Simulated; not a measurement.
# Mo3W: what a guessed cell relaxes into, part 3 of 3

Where does this trial cell of Mo3W go when cell and atoms are let free?

DFT PBE, scalar-relativistic, plane waves, PAW.

### 6 Relaxation on the finer mesh

The end of the coarse run is made exact in the group found at a tolerance of 0.06 Å and reduced to its primitive cell.

Input file input.yaml:

```yaml
crystal:
  lattice:
    - [3.1579268351, 0.0, 0.0]
    - [0.0, 3.1579268351, 0.0]
    - [0.0, 0.0, 6.3705996043]
  atoms:
    - { symbol: Mo, position: [0.0, 0.0, 0.0] }
    - { symbol: Mo, position: [0.5, 0.5, 0.2496445569] }
    - { symbol: Mo, position: [0.5, 0.5, 0.7503554431] }
    - { symbol: W, position: [0.0, 0.0, 0.5] }
basis:
  ecutwfc: 420
kpoints:
  mp_grid: { grid: [14, 14, 8] }
hamiltonian:
  xc: pbe
scf:
  occupations: { method: gaussian, width: 0.1 }
output:
  forces: true
  stress: true
  eigenvalues: true
  write_density: true
  write_potential: true
  elf: true
  volumetric_format: npy
relax:
  adjacent_minimum: "off"
  f_tol: 0.01
  max_steps: 80
  cell: { stress_tol: 0.05 }
```

Launch:

```
dft run input.yaml --threads 1 --pin off --max-ram 2560MiB --backend cpu --events-out ev --progress --plain --runs-dir out
```

Output:

```text
Warning: RAYON_NUM_THREADS=1 ignored (pool sized by the plan → 1); use --threads N
Engine: dft, x86_64-unknown-linux-gnu
Pseudopotentials: kind: paw
Pseudopotential: Mo, paw, valence charge 14, recommended cutoff 420 eV (normal), Mo.paw
Pseudopotential: W, paw, valence charge 14, recommended cutoff 420 eV (normal), W.paw
Functional definition: PBE
  parameter kappa = 0.804
  parameter beta = 0.06672455060314922
  exchange = pbe_x(kappa = kappa, mu = beta*pi^2/3)
  correlation = pbe_c(beta = beta)
Crystal: 4 atoms, lattice volume = 63.531 Å³
Basis set: ecut = 420 eV, 1229 PW (Γ), exchange–correlation on 48×48×90 points (8 copies of the dense FFT grid, shifted against one another)
Bands: 34, of which v1, the nominal top of the filled ones, is band 28 counted from 1 (27 counted from 0)
Symmetry: 16 space group operations
Space group: P4/mmm (ITA 123), of the structure as read, at distance tolerance 4.0e-5 Å
k-points: 180 of 1568
Non-local potential: Mo, projectors of the file, l = 0: 3, l = 1: 2, l = 2: 2, l = 3: 1
Non-local potential: W, projectors of the file, l = 0: 3, l = 1: 2, l = 2: 2, l = 3: 1
PAW form: soft (Blöchl's): semilocal exchange-correlation on the pseudo side does not see the compensation charge
PAW one-centre angular grid: Mo, 590 points (default); XC on 64 Gauss nodes
PAW one-centre angular grid: W, 590 points (default); XC on 64 Gauss nodes
Initial density: superposition of atomic densities (neutral atoms: chi_scale 0, normalization atom), corrected by the library's trained network
Initial wavefunctions: pseudopotential atomic-orbital guess
Functional: x = pbe(κ = 0.804, μ = 0.2195149727645171), c = pbe(β = 0.06672455060314922)
SCF iter   1: F=—  HF=-25252.908130 eV  |F-HF|=—  |Δ(HF+E_count)|=         —  Δρ=3.88e-3  dr2=2.22e-2  ethr=1.77e-3  ⟨swp⟩=4.8  Hψ=23848  notcnv=0
preconditioner: auto → Kerker (q_TF=auto, 2.672 Å⁻¹)  [metal: Δε(μ)=0.009 eV  Ē_g=4.460 eV  σ=0.100 eV  W_gap=0.05  n_scr=16 (ndim 8)  ℏωp=22.8 eV  f_vac=0.000  D(μ)=2.66/eV (n_scr^D=16)]
SCF iter   2: F=—  HF=-25252.906794 eV  |F-HF|=—  |Δ(HF+E_count)|=   1.34e-3  Δρ=2.07e-3  dr2=6.23e-3  ethr=3.96e-5  ⟨swp⟩=1.0  Hψ=7562  notcnv=0
SCF iter   3: F=—  HF=-25252.906308 eV  |F-HF|=—  |Δ(HF+E_count)|=   4.86e-4  Δρ=2.75e-4  dr2=6.67e-5  ethr=1.11e-5  ⟨swp⟩=1.9  Hψ=6543  notcnv=0
SCF iter   4: F=—  HF=-25252.906302 eV  |F-HF|=—  |Δ(HF+E_count)|=   6.05e-6  Δρ=5.39e-5  dr2=4.77e-6  ethr=1.19e-7  ⟨swp⟩=2.0  Hψ=7993  notcnv=0
SCF iter   5: F=—  HF=-25252.906302 eV  |F-HF|=—  |Δ(HF+E_count)|=   4.56e-7  Δρ=1.39e-5  dr2=1.29e-7  ethr=8.53e-9  ⟨swp⟩=2.0  Hψ=7686  notcnv=0
SCF iter   6: F=-25252.906302 eV  HF=-25252.906302 eV  |F-HF|=4.90e-9  |Δ(HF+E_count)|=   2.54e-8  Δρ=2.61e-6  dr2=7.35e-9  ethr=1.79e-10  ⟨swp⟩=10.1  Hψ=36685  notcnv=0
SCF 1 converged in 6 iterations: F = -25252.906302 eV  dr2 = 7.35e-9
relax step   1: F+E_penalty+E_count = -25252.90630154 eV  Δ(F+E_penalty+E_count) = +0.000e0 eV  max|allowed force component| = 4.289e-2 eV/Å  Δτ_max = 0.0000 Å  P = -0.071 GPa  Ω = 63.531 Å³  (6 SCF iters, dr2 threshold 1.00e-7 eV, accepted)
Crystal: 4 atoms, lattice volume = 63.454 Å³
Basis set: ecut = 420 eV, 1245 PW (Γ), exchange–correlation on 48×48×90 points (8 copies of the dense FFT grid, shifted against one another)
Initial density: handed on by an earlier stage of this run
Initial wavefunctions: those handed on with the density
iter 1 solved again at ethr=5.04e-6 eV; its pass at ethr=3.10e-3 eV (dr2=2.82e-3 eV) is discarded
SCF iter   1: F=—  HF=-25252.883768 eV  |F-HF|=—  |Δ(HF+E_count)|=         —  Δρ=3.67e-3  dr2=2.85e-3  ethr=5.04e-6  ⟨swp⟩=2.6  Hψ=36273  notcnv=0
preconditioner: auto → Kerker (q_TF=auto, 2.672 Å⁻¹)  [metal: Δε(μ)=0.003 eV  Ē_g=4.453 eV  σ=0.100 eV  W_gap=0.02  n_scr=16 (ndim 8)  ℏωp=22.8 eV  f_vac=0.000  D(μ)=2.53/eV (n_scr^D=16)]
SCF iter   2: F=—  HF=-25252.883869 eV  |F-HF|=—  |Δ(HF+E_count)|=   1.01e-4  Δρ=2.15e-3  dr2=1.07e-3  ethr=5.04e-6  ⟨swp⟩=1.0  Hψ=6120  notcnv=0
SCF iter   3: F=—  HF=-25252.883947 eV  |F-HF|=—  |Δ(HF+E_count)|=   7.86e-5  Δρ=1.75e-4  dr2=8.47e-6  ethr=1.92e-6  ⟨swp⟩=1.0  Hψ=6128  notcnv=0
SCF iter   4: F=—  HF=-25252.883948 eV  |F-HF|=—  |Δ(HF+E_count)|=   6.83e-7  Δρ=2.76e-5  dr2=3.11e-7  ethr=1.51e-8  ⟨swp⟩=2.1  Hψ=8528  notcnv=0
iter 5 did not close the SCF: its close was put off for the readings that it lacked (scf_convergence_deferred on its scf_iter line)
SCF iter   5: F=-25252.883948 eV  HF=-25252.883948 eV  |F-HF|=7.05e-9  |Δ(HF+E_count)|=   1.59e-8  Δρ=4.91e-6  dr2=1.61e-8  ethr=5.56e-10  ⟨swp⟩=2.4  Hψ=9015  notcnv=0
SCF iter   6: F=-25252.883948 eV  HF=-25252.883948 eV  |F-HF|=3.06e-10  |Δ(HF+E_count)|=   2.76e-9  Δρ=8.49e-7  dr2=5.20e-10  ethr=2.87e-11  ⟨swp⟩=5.7  Hψ=33681  notcnv=0
SCF 2 converged in 6 iterations: F = -25252.883948 eV  dr2 = 5.20e-10
relax step   2: F+E_penalty+E_count = -25252.88394775 eV  Δ(F+E_penalty+E_count) = +2.235e-2 eV  max|allowed force component| = 1.103e-1 eV/Å  Δτ_max = 0.0069 Å  P = +0.258 GPa  Ω = 63.454 Å³  energy of the carried Pulay correction = +2.564e-5 eV  (6 SCF iters, dr2 threshold 4.00e-7 eV, rejected (line search))
Crystal: 4 atoms, lattice volume = 63.522 Å³
iter 1 solved again at ethr=3.08e-6 eV; its pass at ethr=3.10e-3 eV (dr2=1.72e-3 eV) is discarded
SCF iter   1: F=—  HF=-25252.908671 eV  |F-HF|=—  |Δ(HF+E_count)|=         —  Δρ=2.82e-3  dr2=1.74e-3  ethr=3.08e-6  ⟨swp⟩=2.2  Hψ=35183  notcnv=0
preconditioner: auto → Kerker (q_TF=auto, 2.672 Å⁻¹)  [metal: Δε(μ)=0.001 eV  Ē_g=4.455 eV  σ=0.100 eV  W_gap=0.00  n_scr=16 (ndim 8)  ℏωp=22.8 eV  f_vac=0.000  D(μ)=2.71/eV (n_scr^D=16)]
SCF iter   2: F=—  HF=-25252.908713 eV  |F-HF|=—  |Δ(HF+E_count)|=   4.23e-5  Δρ=1.66e-3  dr2=6.56e-4  ethr=3.08e-6  ⟨swp⟩=1.0  Hψ=6120  notcnv=0
SCF iter   3: F=—  HF=-25252.908747 eV  |F-HF|=—  |Δ(HF+E_count)|=   3.43e-5  Δρ=1.36e-4  dr2=5.18e-6  ethr=1.17e-6  ⟨swp⟩=1.0  Hψ=6130  notcnv=0
SCF iter   4: F=—  HF=-25252.908757 eV  |F-HF|=—  |Δ(HF+E_count)|=   1.02e-5  Δρ=2.20e-5  dr2=2.04e-7  ethr=9.25e-9  ⟨swp⟩=2.0  Hψ=8292  notcnv=0
SCF iter   5: F=—  HF=-25252.908757 eV  |F-HF|=—  |Δ(HF+E_count)|=   1.14e-8  Δρ=3.97e-6  dr2=1.08e-8  ethr=3.64e-10  ⟨swp⟩=2.4  Hψ=8862  notcnv=0
SCF iter   6: F=—  HF=-25252.908757 eV  |F-HF|=—  |Δ(HF+E_count)|=   1.83e-9  Δρ=7.12e-7  dr2=3.63e-10  ethr=1.93e-11  ⟨swp⟩=2.1  Hψ=8265  notcnv=0
SCF iter   7: F=-25252.908757 eV  HF=-25252.908757 eV  |F-HF|=1.82e-11  |Δ(HF+E_count)|=  5.82e-11  Δρ=1.41e-7  dr2=1.98e-11  ethr=1.00e-12  ⟨swp⟩=6.1  Hψ=28097  notcnv=0
SCF 3 converged in 7 iterations: F = -25252.908757 eV  dr2 = 1.98e-11
relax step   3: F+E_penalty+E_count = -25252.90875747 eV  Δ(F+E_penalty+E_count) = -2.456e-3 eV  max|allowed force component| = 6.490e-3 eV/Å  Δτ_max = 0.0018 Å  P = -0.060 GPa  Ω = 63.522 Å³  energy of the carried Pulay correction = +3.004e-6 eV  (7 SCF iters, accepted)
Crystal: 4 atoms, lattice volume = 63.512 Å³
iter 1 solved again at ethr=1.90e-9 eV; its pass at ethr=3.10e-3 eV (dr2=1.07e-6 eV) is discarded
SCF iter   1: F=—  HF=-25252.908758 eV  |F-HF|=—  |Δ(HF+E_count)|=         —  Δρ=3.77e-5  dr2=9.27e-7  ethr=1.90e-9  ⟨swp⟩=2.8  Hψ=28811  notcnv=0
preconditioner: auto → Kerker (q_TF=auto, 2.672 Å⁻¹)  [metal: Δε(μ)=0.002 eV  Ē_g=4.456 eV  σ=0.100 eV  W_gap=0.01  n_scr=16 (ndim 8)  ℏωp=22.8 eV  f_vac=0.000  D(μ)=2.70/eV (n_scr^D=16)]
SCF iter   2: F=—  HF=-25252.908767 eV  |F-HF|=—  |Δ(HF+E_count)|=   8.86e-6  Δρ=2.15e-5  dr2=2.76e-7  ethr=1.66e-9  ⟨swp⟩=1.0  Hψ=6120  notcnv=0
iter 3 did not close the SCF: its close was put off for the readings that it lacked (scf_convergence_deferred on its scf_iter line)
SCF iter   3: F=-25252.908767 eV  HF=-25252.908767 eV  |F-HF|=2.94e-9  |Δ(HF+E_count)|=   9.41e-9  Δρ=2.39e-6  dr2=5.12e-9  ethr=4.93e-10  ⟨swp⟩=1.3  Hψ=6228  notcnv=0
iter 4 did not close the SCF: its close was put off for the readings that it lacked (scf_convergence_deferred on its scf_iter line)
SCF iter   4: F=-25252.908767 eV  HF=-25252.908767 eV  |F-HF|=3.13e-10  |Δ(HF+E_count)|=  9.20e-10  Δρ=5.60e-7  dr2=3.99e-10  ethr=9.15e-12  ⟨swp⟩=1.9  Hψ=6750  notcnv=0
iter 5 did not close the SCF: its close was put off for the readings that it lacked (scf_convergence_deferred on its scf_iter line)
SCF iter   5: F=-25252.908767 eV  HF=-25252.908767 eV  |F-HF|=0.00e0  |Δ(HF+E_count)|=  6.18e-11  Δρ=1.33e-7  dr2=1.30e-11  ethr=1.00e-12  ⟨swp⟩=2.0  Hψ=7570  notcnv=0
SCF iter   6: F=-25252.908767 eV  HF=-25252.908767 eV  |F-HF|=7.28e-12  |Δ(HF+E_count)|=  1.09e-11  Δρ=2.72e-8  dr2=8.72e-13  ethr=1.00e-12  ⟨swp⟩=4.1  Hψ=25076  notcnv=0
SCF 4 converged in 6 iterations: F = -25252.908767 eV  dr2 = 8.72e-13
relax step   4: F+E_penalty+E_count = -25252.90876656 eV  Δ(F+E_penalty+E_count) = -9.088e-6 eV  max|allowed force component| = 2.902e-3 eV/Å  Δτ_max = 0.0002 Å  P = -0.019 GPa  Ω = 63.512 Å³  energy of the carried Pulay correction = +6.335e-6 eV  (6 SCF iters, accepted)
Initial wavefunctions: pseudopotential atomic-orbital guess (no wavefunctions were taken with the density)
iter 1 solved again at ethr=5.87e-9 eV; its pass at ethr=3.10e-3 eV (dr2=3.29e-6 eV) is discarded
SCF iter   1: F=—  HF=-25252.908747 eV  |F-HF|=—  |Δ(HF+E_count)|=         —  Δρ=1.39e-5  dr2=1.64e-8  ethr=5.87e-9  ⟨swp⟩=4.1  Hψ=42241  notcnv=0
SCF iter   2: F=—  HF=-25252.908755 eV  |F-HF|=—  |Δ(HF+E_count)|=   8.49e-6  Δρ=7.17e-6  dr2=4.08e-9  ethr=2.93e-11  ⟨swp⟩=2.7  Hψ=11190  notcnv=0
SCF iter   3: F=—  HF=-25252.908755 eV  |F-HF|=—  |Δ(HF+E_count)|=   4.06e-9  Δρ=5.68e-7  dr2=4.82e-11  ethr=7.28e-12  ⟨swp⟩=2.9  Hψ=11842  notcnv=0
iter 4 did not close the SCF: its close was put off for the readings that it lacked (scf_convergence_deferred on its scf_iter line)
SCF iter   4: F=-25252.908755 eV  HF=-25252.908755 eV  |F-HF|=0.00e0  |Δ(HF+E_count)|=  3.64e-11  Δρ=5.17e-8  dr2=8.50e-13  ethr=1.00e-12  ⟨swp⟩=1.0  Hψ=6120  notcnv=0
iter 5 did not close the SCF: its close was put off for the readings that it lacked (scf_convergence_deferred on its scf_iter line)
SCF iter   5: F=-25252.908755 eV  HF=-25252.908755 eV  |F-HF|=0.00e0  |Δ(HF+E_count)|=  7.28e-12  Δρ=1.51e-8  dr2=4.73e-14  ethr=1.00e-12  ⟨swp⟩=1.0  Hψ=6120  notcnv=0
iter 6 did not close the SCF: its close was put off for the readings that it lacked (scf_convergence_deferred on its scf_iter line)
SCF iter   6: F=-25252.908755 eV  HF=-25252.908755 eV  |F-HF|=7.28e-12  |Δ(HF+E_count)|=  3.64e-12  Δρ=3.01e-9  dr2=3.07e-15  ethr=1.00e-12  ⟨swp⟩=1.0  Hψ=6120  notcnv=0
iter 7 did not close the SCF: its close was put off for the readings that it lacked (scf_convergence_deferred on its scf_iter line)
SCF iter   7: F=-25252.908755 eV  HF=-25252.908755 eV  |F-HF|=0.00e0  |Δ(HF+E_count)|=  3.64e-12  Δρ=4.05e-10  dr2=7.84e-17  ethr=1.00e-12  ⟨swp⟩=1.0  Hψ=6120  notcnv=0
SCF iter   8: F=-25252.908755 eV  HF=-25252.908755 eV  |F-HF|=7.28e-12  |Δ(HF+E_count)|=    0.00e0  Δρ=1.02e-10  dr2=9.37e-18  ethr=1.00e-12  ⟨swp⟩=2.0  Hψ=14118  notcnv=0
SCF 5 converged in 8 iterations: F = -25252.908755 eV  dr2 = 9.37e-18
relax step   5: F+E_penalty+E_count = -25252.90875550 eV  Δ(F+E_penalty+E_count) = +1.106e-5 eV  max|allowed force component| = 2.905e-3 eV/Å  Δτ_max = 0.0000 Å  P = -0.019 GPa  Ω = 63.512 Å³  stress off target by 2.08e-2 GPa  SCF on the basis re-selected at this cell (its energy is not comparable with the rows above)  (8 SCF iters)
basis re-selected at this cell: Δ(F+E_penalty+E_count) = +1.106e-5 eV, ΔP = +0.000 GPa vs the last step (what re-selecting the basis moved, of the pressure what is left beyond the Pulay correction that the steps carried, after the strain that the cell walked since its last selection, with what the two solves' SCF thresholds leave and, on support functions, any second-order correction that the steps lacked; it is no measure of the basis error at this ecutwfc). This SCF's stress stands 2.08e-2 GPa from its target on what of the cell is left free (relax.cell.stress_tol is 5.00e-2 GPa) and its largest allowed force component is 2.90e-3 eV/Å (relax.f_tol is 1.00e-2 eV/Å): within both
SCF converged after 8 iterations
Free energy (F): -25252.908755 eV
Harris-Foulkes:  -25252.908755 eV  (|F-HF|=7.28e-12)
Internal energy: -25252.895246 eV  (E = F + TS)
E sigma→0 (E₀):  -25252.902001 eV
Entropy (-TS):   -0.013509 eV (-3.377 meV/atom)
Fermi energy:    21.204173 eV
--- Per-component energies (eV) ---
  E_band       = -262.031881
  E_kinetic    = 1770.878481
  E_local      = -2984.361697  (includes V_loc(G=0)·N_el)
  E_nonlocal   = 427.862780
  E_hartree    = 1002.641819
  E_xc         = -817.208715
  E_vxc        = -925.574934  (∫ρ·V_xc dr)
  E_paw        = -18165.805194  (= ΣΔE_a)
  E_vpaw       = -556.120213  (= ΣTr[D̂ρ^β])
  E_aug_tail   = 0.000065  (compensation charges beyond the density's cutoff)
  E_ewald      = -6486.902785
  E_smearing   = -0.013509  (= −TS)
  E_closure    = 0.000000  (closes the sum)
  Σ components = -25252.908755   (vs F -25252.908755, Δ=0.00e0)
--- Forces (eV/Å), atoms counted from 1 ---
  atom   1  Mo    -0.00000000     0.00000000     0.00000000
  atom   2  Mo     0.00000000     0.00000000    -0.00290475
  atom   3  Mo     0.00000000     0.00000000     0.00290475
  atom   4  W      0.00000000     0.00000000     0.00000000
  max |Σ_I F_I| component: 1.18e-30 eV/Å
--- Stress (GPa, compression-positive) ---
       -0.020772       0.000000       0.000000
        0.000000      -0.020772       0.000000
        0.000000       0.000000      -0.014727
  P = ⅓ Tr σ = -0.0188 GPa (-0.188 kbar)
--- Band table (eV; the first three rows and the last of 180) ---
  k-point 0: bands = ["-52.8849", "-40.0305", "-39.8225", "-39.7192", "-17.1663", "-17.0634", "-17.0634", "-14.2581", "-14.1592", "-14.1592", "-14.0749", "-13.8062", "-13.8062", "-13.5451", "-13.4991", "-13.4991", "13.2783", "15.7439", "15.7462", "16.9994", "17.3010", "18.5221", "18.5619", "19.8662", "19.8662", "19.8763", "20.5332", "20.5332", "20.6796", "20.6796", "22.0395", "22.2879", "22.9359", "22.9560"]
  k-point 1: bands = ["-52.8849", "-40.0302", "-39.8236", "-39.7185", "-17.1662", "-17.0634", "-17.0634", "-14.2689", "-14.1614", "-14.1614", "-14.0521", "-13.8021", "-13.8021", "-13.5581", "-13.5010", "-13.5010", "13.3593", "15.7921", "15.8166", "16.6533", "17.4239", "17.9220", "19.2141", "19.8588", "19.8588", "19.9148", "20.2870", "20.2870", "21.0269", "21.0269", "21.6568", "22.7007", "22.8352", "22.9766"]
  k-point 2: bands = ["-52.8849", "-40.0293", "-39.8262", "-39.7168", "-17.1659", "-17.0632", "-17.0632", "-14.2890", "-14.1668", "-14.1668", "-13.9990", "-13.7924", "-13.7924", "-13.5933", "-13.5055", "-13.5055", "13.5908", "15.9293", "15.9793", "16.1289", "17.3674", "17.3847", "19.8414", "19.8414", "19.9204", "20.0293", "20.0743", "20.0743", "21.2166", "21.5377", "21.5377", "22.4924", "23.0917", "23.2254"]
  k-point 179: bands = ["-52.8666", "-39.8733", "-39.7922", "-39.7917", "-17.2927", "-17.2927", "-17.1019", "-14.5355", "-14.5355", "-13.9870", "-13.9662", "-13.9662", "-13.9069", "-13.9034", "-13.5881", "-13.5881", "16.6858", "16.9547", "17.0119", "17.1258", "17.7871", "17.7871", "17.8360", "17.8360", "20.3391", "20.3391", "20.6404", "20.6404", "23.1369", "23.1655", "23.3457", "23.4893", "23.5299", "23.5303"]
--- Relaxed structure (4 steps of the walk, 3 accepted, 1 SCFs on fresh bases) ---
  F+E_penalty+E_count = -25252.90875550 eV   max|allowed force component| = 2.905e-3 eV/Å   (the final SCF, on the basis selected at the relaxed cell)
  cell:  # Å, volume = 63.5119 Å³
    - [3.1659416531649063, 7.621101419408726e-35, 0.0]
    - [7.621101419408726e-35, 3.1659416531649063, 0.0]
    - [0.0, 0.0, 6.336500535597262]
  atoms:
    - { symbol: Mo, position: [9.771197472378401e-39, -2.326475588661524e-39, 0.0] }
    - { symbol: Mo, position: [0.5, 0.5, 0.24932658853192513] }
    - { symbol: Mo, position: [0.5, 0.5, 0.7506734114680749] }
    - { symbol: W, position: [2.6521821710741377e-38, -4.652951177323048e-40, 0.5] }
```

Wall time 3.7 min (1 thread of Intel Xeon at 2.50GHz (Skylake/Cascade Lake), shared host); peak memory 0.59 GiB.

Relaxation path:

| step | E - E(step 1) (eV/cell) | largest force component (eV/Å) | pressure (GPa) | volume (Å³) |
| --- | --- | --- | --- | --- |
| 1 | 0.0000 | 0.0429 | -0.07 | 63.53 |
| 2 | 0.0224 | 0.1103 | 0.26 | 63.45 |
| 3 | -0.0025 | 0.0065 | -0.06 | 63.52 |
| 4 | -0.0025 | 0.0029 | -0.02 | 63.51 |
| 5 | -0.0025 | 0.0029 | -0.02 | 63.51 |

Step 1 is the start. Step 5 repeats the geometry before it on a plane-wave basis chosen anew for that cell, so its energy need not be comparable with the rows above. Step 2 was tried and not accepted.

|  | before | after | change |
| --- | --- | --- | --- |
| a (Å) | 3.158 | 3.166 | +0.3 % |
| b (Å) | 3.158 | 3.166 | +0.3 % |
| c (Å) | 6.371 | 6.337 | -0.5 % |
| volume (Å³/atom) | 15.88 | 15.88 | 0.0 % |
| shortest distance (Å) | 2.741 | 2.740 | -0.1 % |
| space group (0.01 Å) | P4/mmm | P4/mmm | same |

The run keeps the 16 symmetry operations of the start, so it could not have lowered the symmetry.

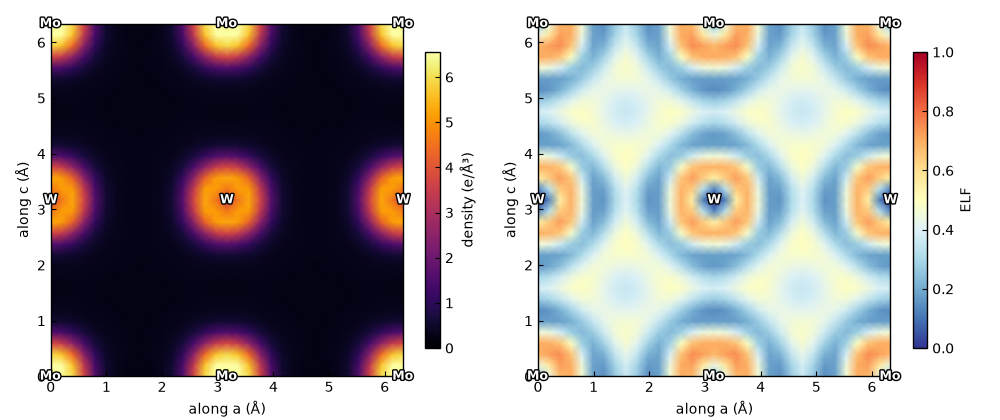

Density (left) and ELF (right) in a lattice plane of the grid's cell (edges 3.17 and 6.34 Å, at 1.000 of the third edge), which holds Mo and W. Only atoms in the plane are labelled. Both are smooth fields of the valence electrons: close to the nuclei they are not physical.

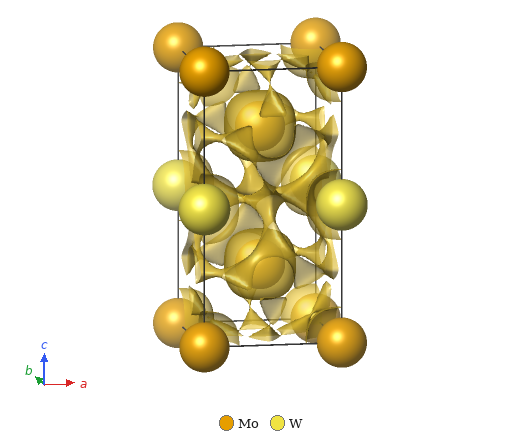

Surface of ELF = 0.44, drawn in one cell.

The highest ELF values outside the cores: 0.50 between the atoms, 1.8 Å from W.

### 7 Results

What follows sums up all 3 parts. Changes of volume or cell count from the first structure of part 1.

| quantity | value |
| --- | --- |
| symmetry at the end (tolerance 0.05 Å) | space group P4/mmm (No. 123) |
| conventional cell | a = 3.166 Å, b = 3.166 Å, c = 6.337 Å, α = 90.00°, β = 90.00°, γ = 90.00° |
| volume | 15.88 Å³/atom |
| energy over the elements | 0.00 eV/atom |
| gap on the mesh | none (metal) |

What this shows: The space group P4/mmm (No. 123) is kept, and the volume per atom shrinks by 10.9 % from the first guess. The formation energy of this structure is too near zero to say whether it is bound against the elements. No finished test with a distortion of lower symmetry is shown, so the end may be a saddle point. The runs treat W without spin-orbit coupling. Other magnetic orders were not searched.
